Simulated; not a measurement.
# Ca3Lu: from a guess to a relaxed structure, part 2 of 3

Aim: relax a trial structure of Ca3Lu and see where it ends.

DFT PBE, scalar-relativistic, plane waves, PAW.

## (3) Rough relaxation on the coarse mesh

File input.yaml:

```yaml
crystal:
  lattice:
    - [4.59595962, 0.0, 0.0]
    - [-2.29797981, 3.98021779, 0.0]
    - [0.0, 0.0, 5.35848639]
  atoms:
    - { symbol: Ca, position: [0.33333333, 0.66666667, 0.5] }
    - { symbol: Ca, position: [0.66666667, 0.33333333, 0.5] }
    - { symbol: Ca, position: [0.0, 0.0, 0.5] }
    - { symbol: Lu, position: [0.0, 0.0, 0.0] }
basis:
  ecutwfc: 420
kpoints:
  mp_grid: { grid: [6, 6, 4] }
hamiltonian:
  xc: pbe
scf:
  occupations: { method: gaussian, width: 0.1 }
  lower_state_search: "off"
output:
  forces: true
  stress: true
  eigenvalues: true
relax:
  adjacent_minimum: "off"
  f_tol: 0.04
  max_steps: 70
  cell: { stress_tol: 0.4 }
```

Run with:

```console
$ dft run input.yaml --threads 1 --pin off --max-ram 2560MiB --backend cpu --events-out ev --progress --plain --runs-dir out
```

Standard output:

```text
Warning: RAYON_NUM_THREADS=1 ignored (pool sized by the plan → 1); use --threads N
Engine: dft, x86_64-unknown-linux-gnu
Pseudopotentials: kind: paw
Pseudopotential: Ca, paw, valence charge 10, recommended cutoff 420 eV (normal), Ca.paw
Pseudopotential: Lu, paw, valence charge 25, recommended cutoff 420 eV (normal), Lu.paw
Functional definition: PBE
  parameter kappa = 0.804
  parameter beta = 0.06672455060314922
  exchange = pbe_x(kappa = kappa, mu = beta*pi^2/3)
  correlation = pbe_c(beta = beta)
Crystal: 4 atoms, lattice volume = 98.022 Å³
Basis set: ecut = 420 eV, 1907 PW (Γ), exchange–correlation on 64×64×72 points (8 copies of the dense FFT grid, shifted against one another)
Bands: 33, of which v1, the nominal top of the filled ones, is band 28 counted from 1 (27 counted from 0)
Symmetry: 24 space group operations
Space group: P6/mmm (ITA 191), of the structure as read, at distance tolerance 4.6e-5 Å
k-points: 21 of 144
Non-local potential: Ca, projectors of the file, l = 0: 3, l = 1: 2, l = 2: 2
Non-local potential: Lu, projectors of the file, l = 0: 3, l = 1: 2, l = 2: 2, l = 3: 3
PAW form: soft (Blöchl's): semilocal exchange-correlation on the pseudo side does not see the compensation charge
PAW one-centre angular grid: Ca, 110 points (default); XC on 64 Gauss nodes
PAW one-centre angular grid: Lu, 590 points (default); XC on 64 Gauss nodes
Initial density: superposition of atomic densities (neutral atoms: chi_scale 0, normalization atom), corrected by the library's trained network
Initial wavefunctions: pseudopotential atomic-orbital guess
Functional: x = pbe(κ = 0.804, μ = 0.2195149727645171), c = pbe(β = 0.06672455060314922)
SCF iter   1: F=—  HF=-20173.936074 eV  |F-HF|=—  |Δ(HF+E_count)|=         —  Δρ=8.31e-3  dr2=1.16e-1  ethr=1.77e-3  ⟨swp⟩=10.1  Hψ=3563  notcnv=0
preconditioner: auto → Kerker (q_TF=auto, 2.478 Å⁻¹)  [metal: Δε(μ)=0.045 eV  Ē_g=12.797 eV  σ=0.100 eV  W_gap=0.24  n_scr=22 (ndim 8)  ℏωp=24.0 eV  f_vac=0.000  D(μ)=2.54/eV (n_scr^D=20)]
SCF iter   2: F=—  HF=-20173.916664 eV  |F-HF|=—  |Δ(HF+E_count)|=   1.94e-2  Δρ=4.00e-3  dr2=2.54e-2  ethr=2.11e-4  ⟨swp⟩=2.4  Hψ=1142  notcnv=0  defer=13
SCF iter   3: F=—  HF=-20173.914911 eV  |F-HF|=—  |Δ(HF+E_count)|=   1.75e-3  Δρ=1.94e-3  dr2=3.66e-3  ethr=4.62e-5  ⟨swp⟩=2.0  Hψ=1200  notcnv=0  defer=13
SCF iter   4: F=—  HF=-20173.911408 eV  |F-HF|=—  |Δ(HF+E_count)|=   3.50e-3  Δρ=8.60e-4  dr2=1.25e-3  ethr=6.66e-6  ⟨swp⟩=2.9  Hψ=1473  notcnv=0  defer=16
SCF iter   5: F=—  HF=-20173.911241 eV  |F-HF|=—  |Δ(HF+E_count)|=   1.67e-4  Δρ=2.55e-4  dr2=1.04e-4  ethr=2.28e-6  ⟨swp⟩=2.1  Hψ=1162  notcnv=0  defer=16
SCF iter   6: F=—  HF=-20173.911219 eV  |F-HF|=—  |Δ(HF+E_count)|=   2.20e-5  Δρ=1.00e-4  dr2=2.27e-5  ethr=1.88e-7  ⟨swp⟩=2.1  Hψ=1249  notcnv=0  defer=16
SCF iter   7: F=—  HF=-20173.911188 eV  |F-HF|=—  |Δ(HF+E_count)|=   3.09e-5  Δρ=3.35e-5  dr2=1.72e-6  ethr=4.12e-8  ⟨swp⟩=1.9  Hψ=950  notcnv=0  defer=16
SCF iter   8: F=—  HF=-20173.911188 eV  |F-HF|=—  |Δ(HF+E_count)|=   1.42e-7  Δρ=1.56e-5  dr2=6.29e-7  ethr=3.13e-9  ⟨swp⟩=2.2  Hψ=1253  notcnv=0  defer=16
SCF iter   9: F=-20173.911188 eV  HF=-20173.911188 eV  |F-HF|=2.14e-8  |Δ(HF+E_count)|=   2.29e-7  Δρ=5.50e-6  dr2=4.01e-8  ethr=1.82e-10  ⟨swp⟩=8.9  Hψ=4267  notcnv=0
SCF 1 converged in 9 iterations: F = -20173.911188 eV  dr2 = 4.01e-8
relax step   1: F+E_penalty+E_count = -20173.91118786 eV  Δ(F+E_penalty+E_count) = +0.000e0 eV  max|allowed force component| = 3.007e-16 eV/Å  Δτ_max = 0.0000 Å  P = +19.927 GPa  Ω = 98.022 Å³  (9 SCF iters, dr2 threshold 1.00e-7 eV, accepted)
Crystal: 4 atoms, lattice volume = 110.008 Å³
Basis set: ecut = 420 eV, 2131 PW (Γ), exchange–correlation on 64×64×72 points (8 copies of the dense FFT grid, shifted against one another)
Initial density: handed on by an earlier stage of this run
Initial wavefunctions: those handed on with the density
iter 1 solved again at ethr=2.16e-3 eV; its pass at ethr=3.10e-3 eV (dr2=1.19e0 eV) is discarded
SCF iter   1: F=—  HF=-20175.542473 eV  |F-HF|=—  |Δ(HF+E_count)|=         —  Δρ=1.36e-2  dr2=1.19e0  ethr=2.16e-3  ⟨swp⟩=1.1  Hψ=5174  notcnv=0
preconditioner: auto → Kerker (q_TF=auto, 2.431 Å⁻¹)  [metal: Δε(μ)=0.005 eV  Ē_g=5.296 eV  σ=0.100 eV  W_gap=0.03  n_scr=22 (ndim 8)  ℏωp=17.0 eV  f_vac=0.000  D(μ)=4.96/eV (n_scr^D=52)]
SCF iter   2: F=—  HF=-20175.401290 eV  |F-HF|=—  |Δ(HF+E_count)|=   1.41e-1  Δρ=5.92e-3  dr2=2.13e-1  ethr=2.16e-3  ⟨swp⟩=3.8  Hψ=1192  notcnv=0
SCF iter   3: F=—  HF=-20175.387281 eV  |F-HF|=—  |Δ(HF+E_count)|=   1.40e-2  Δρ=3.18e-3  dr2=2.82e-2  ethr=3.87e-4  ⟨swp⟩=3.0  Hψ=1366  notcnv=0  defer=2
SCF iter   4: F=—  HF=-20175.366023 eV  |F-HF|=—  |Δ(HF+E_count)|=   2.13e-2  Δρ=2.05e-3  dr2=1.01e-2  ethr=5.13e-5  ⟨swp⟩=3.0  Hψ=1426  notcnv=0  defer=2
SCF iter   5: F=—  HF=-20175.363992 eV  |F-HF|=—  |Δ(HF+E_count)|=   2.03e-3  Δρ=6.98e-4  dr2=9.00e-4  ethr=1.84e-5  ⟨swp⟩=2.6  Hψ=1810  notcnv=0  defer=11
SCF iter   6: F=—  HF=-20175.364048 eV  |F-HF|=—  |Δ(HF+E_count)|=   5.56e-5  Δρ=3.35e-4  dr2=2.05e-4  ethr=1.64e-6  ⟨swp⟩=2.9  Hψ=1549  notcnv=0  defer=12
SCF iter   7: F=—  HF=-20175.364102 eV  |F-HF|=—  |Δ(HF+E_count)|=   5.44e-5  Δρ=1.62e-4  dr2=3.45e-5  ethr=3.73e-7  ⟨swp⟩=2.8  Hψ=1488  notcnv=0  defer=12
SCF iter   8: F=—  HF=-20175.364077 eV  |F-HF|=—  |Δ(HF+E_count)|=   2.52e-5  Δρ=4.89e-5  dr2=2.50e-6  ethr=6.28e-8  ⟨swp⟩=3.0  Hψ=1729  notcnv=0  defer=12
SCF iter   9: F=—  HF=-20175.364078 eV  |F-HF|=—  |Δ(HF+E_count)|=   1.38e-6  Δρ=2.27e-5  dr2=6.13e-7  ethr=7.27e-10  ⟨swp⟩=13.2  Hψ=5183  notcnv=0
SCF iter  10: F=-20175.364078 eV  HF=-20175.364078 eV  |F-HF|=5.89e-10  |Δ(HF+E_count)|=   4.42e-7  Δρ=6.14e-6  dr2=4.28e-8  ethr=7.27e-10  ⟨swp⟩=8.2  Hψ=3753  notcnv=0
SCF 2 converged in 10 iterations: F = -20175.364078 eV  dr2 = 4.28e-8
relax step   2: F+E_penalty+E_count = -20175.36407802 eV  Δ(F+E_penalty+E_count) = -1.453e0 eV  max|allowed force component| = 1.688e-16 eV/Å  Δτ_max = 0.0000 Å  P = +15.029 GPa  Ω = 110.008 Å³  energy of the carried Pulay correction = -1.305e-3 eV  (10 SCF iters, dr2 threshold 4.00e-7 eV, accepted)
Crystal: 4 atoms, lattice volume = 122.557 Å³
Basis set: ecut = 420 eV, 2449 PW (Γ), exchange–correlation on 64×64×72 points (8 copies of the dense FFT grid, shifted against one another)
iter 1 solved again at ethr=1.60e-3 eV; its pass at ethr=3.10e-3 eV (dr2=8.78e-1 eV) is discarded
SCF iter   1: F=—  HF=-20176.675067 eV  |F-HF|=—  |Δ(HF+E_count)|=         —  Δρ=1.10e-2  dr2=8.80e-1  ethr=1.60e-3  ⟨swp⟩=1.3  Hψ=5179  notcnv=0
preconditioner: auto → Kerker (q_TF=auto, 2.387 Å⁻¹)  [metal: Δε(μ)=0.010 eV  Ē_g=5.278 eV  σ=0.100 eV  W_gap=0.05  n_scr=22 (ndim 8)  ℏωp=16.1 eV  f_vac=0.000  D(μ)=6.41/eV (n_scr^D=58)]
SCF iter   2: F=—  HF=-20176.568694 eV  |F-HF|=—  |Δ(HF+E_count)|=   1.06e-1  Δρ=4.72e-3  dr2=1.58e-1  ethr=1.60e-3  ⟨swp⟩=4.2  Hψ=1322  notcnv=0
SCF iter   3: F=—  HF=-20176.551384 eV  |F-HF|=—  |Δ(HF+E_count)|=   1.73e-2  Δρ=2.20e-3  dr2=2.19e-2  ethr=2.87e-4  ⟨swp⟩=2.3  Hψ=1120  notcnv=0  defer=2
SCF iter   4: F=—  HF=-20176.542887 eV  |F-HF|=—  |Δ(HF+E_count)|=   8.50e-3  Δρ=1.61e-3  dr2=7.71e-3  ethr=3.97e-5  ⟨swp⟩=3.3  Hψ=1353  notcnv=0  defer=2
SCF iter   5: F=—  HF=-20176.541294 eV  |F-HF|=—  |Δ(HF+E_count)|=   1.59e-3  Δρ=5.88e-4  dr2=6.06e-4  ethr=1.40e-5  ⟨swp⟩=3.2  Hψ=1692  notcnv=0  defer=3
SCF iter   6: F=—  HF=-20176.541292 eV  |F-HF|=—  |Δ(HF+E_count)|=   1.86e-6  Δρ=2.23e-4  dr2=1.31e-4  ethr=1.10e-6  ⟨swp⟩=3.0  Hψ=1516  notcnv=0  defer=3
SCF iter   7: F=—  HF=-20176.541361 eV  |F-HF|=—  |Δ(HF+E_count)|=   6.84e-5  Δρ=1.05e-4  dr2=2.11e-5  ethr=2.37e-7  ⟨swp⟩=2.9  Hψ=1541  notcnv=0  defer=4
SCF iter   8: F=—  HF=-20176.541360 eV  |F-HF|=—  |Δ(HF+E_count)|=   4.27e-7  Δρ=2.79e-5  dr2=1.23e-6  ethr=3.84e-8  ⟨swp⟩=3.2  Hψ=1494  notcnv=0  defer=4
SCF iter   9: F=—  HF=-20176.541361 eV  |F-HF|=—  |Δ(HF+E_count)|=   2.45e-7  Δρ=1.56e-5  dr2=3.53e-7  ethr=7.27e-10  ⟨swp⟩=12.2  Hψ=4722  notcnv=0
SCF iter  10: F=-20176.541361 eV  HF=-20176.541361 eV  |F-HF|=2.16e-9  |Δ(HF+E_count)|=   3.24e-8  Δρ=4.05e-6  dr2=3.01e-8  ethr=6.41e-10  ⟨swp⟩=5.9  Hψ=2963  notcnv=0
SCF 3 converged in 10 iterations: F = -20176.541361 eV  dr2 = 3.01e-8
relax step   3: F+E_penalty+E_count = -20176.54136066 eV  Δ(F+E_penalty+E_count) = -1.177e0 eV  max|allowed force component| = 2.197e-16 eV/Å  Δτ_max = 0.0000 Å  P = +11.332 GPa  Ω = 122.557 Å³  energy of the carried Pulay correction = -2.516e-3 eV  (10 SCF iters, dr2 threshold 4.00e-7 eV, accepted)
[... from here on, the SCF cycles and remarks between the steps are left out ...]
relax step   4: F+E_penalty+E_count = -20177.46792670 eV  Δ(F+E_penalty+E_count) = -9.266e-1 eV  max|allowed force component| = 6.780e-17 eV/Å  Δτ_max = 0.0000 Å  P = +8.141 GPa  Ω = 136.328 Å³  energy of the carried Pulay correction = -3.699e-3 eV  (10 SCF iters, dr2 threshold 4.00e-7 eV, accepted)
relax step   5: F+E_penalty+E_count = -20178.15281125 eV  Δ(F+E_penalty+E_count) = -6.849e-1 eV  max|allowed force component| = 2.776e-17 eV/Å  Δτ_max = 0.0000 Å  P = +5.209 GPa  Ω = 151.499 Å³  energy of the carried Pulay correction = -4.855e-3 eV  (10 SCF iters, dr2 threshold 4.00e-7 eV, accepted)
relax step   6: F+E_penalty+E_count = -20178.55030950 eV  Δ(F+E_penalty+E_count) = -3.975e-1 eV  max|allowed force component| = 6.939e-18 eV/Å  Δτ_max = 0.0000 Å  P = +1.691 GPa  Ω = 169.392 Å³  energy of the carried Pulay correction = -6.062e-3 eV  (10 SCF iters, dr2 threshold 4.00e-7 eV, accepted)
relax step   7: F+E_penalty+E_count = -20178.59246146 eV  Δ(F+E_penalty+E_count) = -4.215e-2 eV  max|allowed force component| = 1.446e-18 eV/Å  Δτ_max = 0.0000 Å  P = -0.407 GPa  Ω = 179.656 Å³  energy of the carried Pulay correction = -6.688e-3 eV  (9 SCF iters, dr2 threshold 4.00e-7 eV, accepted)
relax step   8: F+E_penalty+E_count = -20178.59505904 eV  Δ(F+E_penalty+E_count) = -2.598e-3 eV  max|allowed force component| = 2.168e-18 eV/Å  Δτ_max = 0.0000 Å  P = +0.033 GPa  Ω = 177.499 Å³  energy of the carried Pulay correction = -6.559e-3 eV  (7 SCF iters, dr2 threshold 4.00e-7 eV, accepted)
relax step   9: F+E_penalty+E_count = -20178.90027112 eV  Δ(F+E_penalty+E_count) = -3.052e-1 eV  max|allowed force component| = 2.168e-18 eV/Å  Δτ_max = 0.0000 Å  P = +2.711 GPa  Ω = 177.499 Å³  stress off target by 3.38e0 GPa  SCF on the basis re-selected at this cell (its energy is not comparable with the rows above)  (10 SCF iters)
relax step  10: F+E_penalty+E_count = -20179.08278388 eV  Δ(F+E_penalty+E_count) = -1.825e-1 eV  max|allowed force component| = 3.903e-18 eV/Å  Δτ_max = 0.0000 Å  P = +1.663 GPa  Ω = 190.074 Å³  energy of the carried Pulay correction = -9.783e-4 eV  (9 SCF iters, dr2 threshold 4.00e-7 eV, accepted)
relax step  11: F+E_penalty+E_count = -20179.20710467 eV  Δ(F+E_penalty+E_count) = -1.243e-1 eV  max|allowed force component| = 1.200e-17 eV/Å  Δτ_max = 0.0000 Å  P = +0.366 GPa  Ω = 209.402 Å³  energy of the carried Pulay correction = -2.792e-3 eV  (9 SCF iters, dr2 threshold 4.00e-7 eV, accepted)
relax step  12: F+E_penalty+E_count = -20179.21472532 eV  Δ(F+E_penalty+E_count) = -7.621e-3 eV  max|allowed force component| = 1.764e-17 eV/Å  Δτ_max = 0.0000 Å  P = +0.044 GPa  Ω = 215.552 Å³  energy of the carried Pulay correction = -3.448e-3 eV  (8 SCF iters, dr2 threshold 4.00e-7 eV, accepted)
Basis set: ecut = 420 eV, 4221 PW (Γ), exchange–correlation on 90×90×90 points (8 copies of the dense FFT grid, shifted against one another)
iter 1 solved again at ethr=2.72e-6 eV; its pass at ethr=3.10e-3 eV (dr2=1.50e-3 eV) is discarded
SCF iter   1: F=—  HF=-20179.218194 eV  |F-HF|=—  |Δ(HF+E_count)|=         —  Δρ=2.08e-4  dr2=1.15e-5  ethr=2.72e-6  ⟨swp⟩=3.1  Hψ=5235  notcnv=0
eigensolver tolerance schedule: the retry pair's looser diagonalisation over-reported the residual by 129.63 of it (diagonalisation noise at 0.13 of the residual, at the tolerance the schedule requests for it); recorded, not acted on — ethr = c·dr2/N_el stays at c = 1.0e-1
preconditioner: auto → LDOS  [metal: Δε(μ)=0.031 eV  Ē_g=5.267 eV  σ=0.100 eV  W_gap=0.17  n_scr=28 (ndim 8)  ℏωp=12.1 eV  f_vac=0.050  D(μ)=9.96/eV (n_scr^D=82)  β→1.0]
SCF iter   2: F=—  HF=-20179.218510 eV  |F-HF|=—  |Δ(HF+E_count)|=   3.16e-4  Δρ=1.26e-4  dr2=2.40e-5  ethr=2.08e-8  ⟨swp⟩=3.0  Hψ=1436  notcnv=0
SCF iter   3: F=—  HF=-20179.218463 eV  |F-HF|=—  |Δ(HF+E_count)|=   4.72e-5  Δρ=3.57e-5  dr2=2.52e-6  ethr=2.08e-8  ⟨swp⟩=3.0  Hψ=1429  notcnv=0
SCF iter   4: F=—  HF=-20179.218343 eV  |F-HF|=—  |Δ(HF+E_count)|=   1.20e-4  Δρ=3.23e-6  dr2=5.42e-8  ethr=4.58e-9  ⟨swp⟩=2.0  Hψ=1269  notcnv=0
SCF iter   5: F=—  HF=-20179.218343 eV  |F-HF|=—  |Δ(HF+E_count)|=   1.03e-8  Δρ=1.51e-6  dr2=1.90e-8  ethr=9.85e-11  ⟨swp⟩=2.0  Hψ=1262  notcnv=0
SCF iter   6: F=-20179.218343 eV  HF=-20179.218343 eV  |F-HF|=1.41e-9  |Δ(HF+E_count)|=   1.58e-9  Δρ=7.69e-7  dr2=2.13e-9  ethr=4.65e-12  ⟨swp⟩=4.0  Hψ=2785  notcnv=0
SCF 13 converged in 6 iterations: F = -20179.218343 eV  dr2 = 2.13e-9
relax step  13: F+E_penalty+E_count = -20179.21834297 eV  Δ(F+E_penalty+E_count) = -3.618e-3 eV  max|allowed force component| = 1.764e-17 eV/Å  Δτ_max = 0.0000 Å  P = +0.046 GPa  Ω = 215.552 Å³  stress off target by 6.25e-2 GPa  SCF on the basis re-selected at this cell (its energy is not comparable with the rows above)  (6 SCF iters)
basis re-selected at this cell: Δ(F+E_penalty+E_count) = -3.618e-3 eV, ΔP = +0.002 GPa vs the last step (what re-selecting the basis moved, of the pressure what is left beyond the Pulay correction that the steps carried, after the strain that the cell walked since its last selection, with what the two solves' SCF thresholds leave and, on support functions, any second-order correction that the steps lacked; it is no measure of the basis error at this ecutwfc). The dense FFT grid was sized anew with the basis: this SCF ran on 45×45×45 points, the steps before it on 40×40×45, so part of this shift can come from that change (see relax.cell in the input reference). This SCF's stress stands 6.25e-2 GPa from its target on what of the cell is left free (relax.cell.stress_tol is 4.00e-1 GPa) and its largest allowed force component is 1.76e-17 eV/Å (relax.f_tol is 4.00e-2 eV/Å): within both
SCF converged after 6 iterations
Free energy (F): -20179.218343 eV
Harris-Foulkes:  -20179.218343 eV  (|F-HF|=1.41e-9)
Internal energy: -20179.168550 eV  (E = F + TS)
E sigma→0 (E₀):  -20179.193447 eV
Entropy (-TS):   -0.049793 eV (-12.448 meV/atom)
Fermi energy:    3.970123 eV
--- Per-component energies (eV) ---
  E_band       = -839.293000
  E_kinetic    = 1238.047155
  E_local      = -12134.772658  (includes V_loc(G=0)·N_el)
  E_nonlocal   = 771.008655
  E_hartree    = 4943.620611
  E_xc         = -620.896632
  E_vxc        = -759.828928  (∫ρ·V_xc dr)
  E_paw        = -9949.486691  (= ΣΔE_a)
  E_vpaw       = 159.007563  (= ΣTr[D̂ρ^β])
  E_aug_tail   = 0.000016  (compensation charges beyond the density's cutoff)
  E_ewald      = -4426.689007
  E_smearing   = -0.049793  (= −TS)
  E_closure    = 0.000000  (closes the sum)
  Σ components = -20179.218343   (vs F -20179.218343, Δ=0.00e0)
--- Forces (eV/Å), atoms counted from 1 ---
  atom   1  Ca     0.00000000    -0.00000000    -0.00000000
  atom   2  Ca    -0.00000000     0.00000000     0.00000000
  atom   3  Ca    -0.00000000     0.00000000     0.00000000
  atom   4  Lu     0.00000000    -0.00000000     0.00000000
  max |Σ_I F_I| component: 5.78e-19 eV/Å
--- Stress (GPa, compression-positive) ---
        0.062474      -0.000000       0.000000
        0.000000       0.062474      -0.000000
        0.000000      -0.000000       0.013169
  P = ⅓ Tr σ = 0.0460 GPa (0.460 kbar)
--- Band table (eV; the first three rows and the last of 21) ---
  k-point 0: bands = ["-54.0682", "-38.2793", "-38.2604", "-37.3666", "-24.7247", "-24.7247", "-24.5905", "-19.3089", "-19.3089", "-19.2669", "-19.2429", "-19.2113", "-19.2113", "-18.4265", "-18.4025", "-18.4025", "-2.7933", "-2.7929", "-2.7414", "-2.7414", "-2.7360", "-2.7341", "-2.7341", "0.1743", "3.2499", "4.0111", "4.2435", "4.2435", "4.3390", "4.3390", "4.4241", "4.4283", "4.4283"]
  k-point 1: bands = ["-54.0682", "-38.2793", "-38.2604", "-37.3668", "-24.7247", "-24.7247", "-24.5866", "-19.3089", "-19.3089", "-19.2669", "-19.2429", "-19.2113", "-19.2113", "-18.4367", "-18.4026", "-18.4026", "-2.7933", "-2.7929", "-2.7414", "-2.7414", "-2.7380", "-2.7346", "-2.7346", "0.4469", "2.4321", "4.1007", "4.1007", "4.2644", "4.4530", "4.4530", "4.7749", "4.7749", "5.1591"]
  k-point 2: bands = ["-54.0682", "-38.2793", "-38.2604", "-37.3669", "-24.7247", "-24.7247", "-24.5828", "-19.3088", "-19.3088", "-19.2670", "-19.2430", "-19.2113", "-19.2113", "-18.4468", "-18.4028", "-18.4028", "-2.7933", "-2.7929", "-2.7414", "-2.7414", "-2.7399", "-2.7350", "-2.7350", "0.9944", "1.5554", "4.0429", "4.0429", "4.7435", "4.7435", "4.8218", "4.8218", "5.0119", "5.1431"]
  k-point 20: bands = ["-54.0682", "-38.2698", "-38.2698", "-37.3671", "-24.7247", "-24.7247", "-24.5828", "-19.3216", "-19.2619", "-19.2619", "-19.2548", "-19.2548", "-19.1915", "-18.4472", "-18.4049", "-18.4049", "-2.7932", "-2.7931", "-2.7414", "-2.7414", "-2.7398", "-2.7351", "-2.7351", "2.2057", "2.6584", "2.7103", "2.7103", "3.7207", "3.7207", "4.8373", "4.8373", "5.1251", "5.4022"]
--- Relaxed structure (11 steps of the walk, 11 accepted, 2 SCFs on fresh bases) ---
  F+E_penalty+E_count = -20179.21834297 eV   max|allowed force component| = 1.764e-17 eV/Å   (the final SCF, on the basis selected at the relaxed cell)
  cell:  # Å, volume = 215.5521 Å³
    - [6.261967383004051, -2.559648727819725e-32, -3.1975611842060466e-33]
    - [-3.1309836915020255, 5.423022831351069, 8.474078769863893e-33]
    - [-3.728076287467052e-33, 9.256074334736832e-33, 6.347460648899934]
  atoms:
    - { symbol: Ca, position: [0.3333333333333333, 0.6666666666666666, 0.49999999999999994] }
    - { symbol: Ca, position: [0.6666666666666666, 0.3333333333333333, 0.49999999999999994] }
    - { symbol: Ca, position: [-1.550908795400882e-33, -4.302743336237841e-34, 0.49999999999999994] }
    - { symbol: Lu, position: [-7.982905158770212e-35, 5.42312307598452e-35, 1.6472184286297693e-83] }
```

Wall time 98 s (1 thread of Intel Xeon at 2.70GHz, shared host); peak memory 0.53 GiB.

The steps of the relaxation:

| step | energy from step 1 (eV/cell) | largest force component (eV/Å) | pressure (GPa) | volume (Å³) |
| --- | --- | --- | --- | --- |
| 1 | 0.0000 | 0.0000 | 19.93 | 98.02 |
| 2 | -1.4529 | 0.0000 | 15.03 | 110.01 |
| 3 | -2.6302 | 0.0000 | 11.33 | 122.56 |
| 4 | -3.5567 | 0.0000 | 8.14 | 136.33 |
| 5 | -4.2416 | 0.0000 | 5.21 | 151.50 |
| 6 | -4.6391 | 0.0000 | 1.69 | 169.39 |
| 7 | -4.6813 | 0.0000 | -0.41 | 179.66 |
| 8 | -4.6839 | 0.0000 | 0.03 | 177.50 |
| 9 | -4.9891 | 0.0000 | 2.71 | 177.50 |
| 10 | -5.1716 | 0.0000 | 1.66 | 190.07 |
| 11 | -5.2959 | 0.0000 | 0.37 | 209.40 |
| 12 | -5.3035 | 0.0000 | 0.04 | 215.55 |
| 13 | -5.3072 | 0.0000 | 0.05 | 215.55 |

Step 1 is the start. Steps 9, 13 each repeat the geometry before them on a plane-wave basis chosen anew, so the energy can jump there without any move.

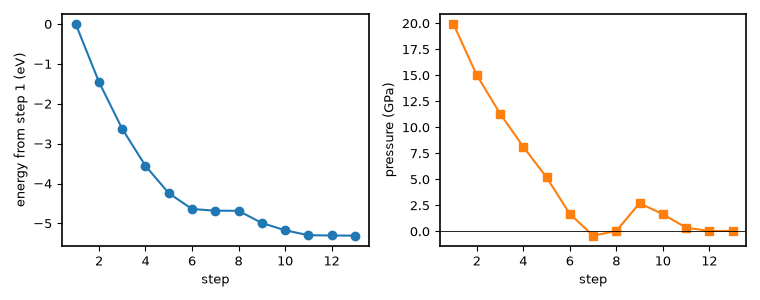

Energy and pressure along the relaxation.

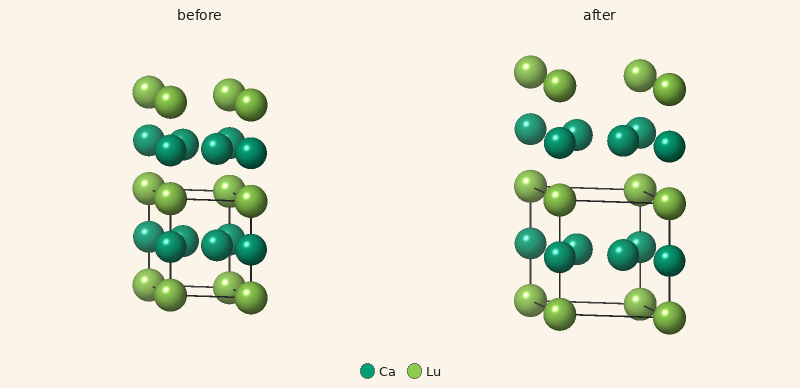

The structure before (left) and after (right) the relaxation, drawn at the same scale.

|  | before | after | change |
| --- | --- | --- | --- |
| a (Å) | 4.596 | 6.262 | +36.2 % |
| b (Å) | 4.596 | 6.262 | +36.2 % |
| c (Å) | 5.358 | 6.347 | +18.5 % |
| volume (Å³/atom) | 24.51 | 53.89 | +119.9 % |
| shortest distance (Å) | 2.653 | 3.174 | +19.6 % |
| space group (0.01 Å) | P6/mmm | P6/mmm | same |

The run keeps the 24 symmetry operations of the start, so it could not have lowered the symmetry.

(Continued in part 3 of 3.)
